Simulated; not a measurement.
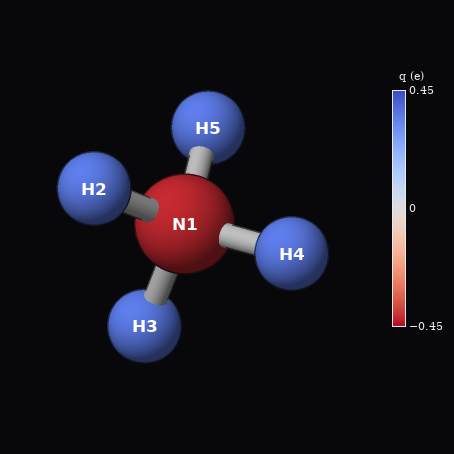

Atoms are coloured by their Mulliken charges. The species has charge +1 and is a spin singlet. Computed geometry: PBE0-D4/def2-TZVP optimisation. No frequency run is at hand to confirm it as a minimum. Properties computed with RKS PBE0-D4/def2-TZVP.

Give the Mulliken charges atom by atom.

```tsv
atom	value (e)
N1	−0.42
H2	0.35
H3	0.35
H4	0.35
H5	0.35
```

Mulliken values depend strongly on the basis set and can even reverse the polarity of a bond.

Run time: the PBE0-D4/def2-TZVP relaxation behind this (5 atoms in its input) took 1.6 s of wall time on 2 threads of Arm Neoverse V1. The host was shared, so the time is rough. The program was a development build.
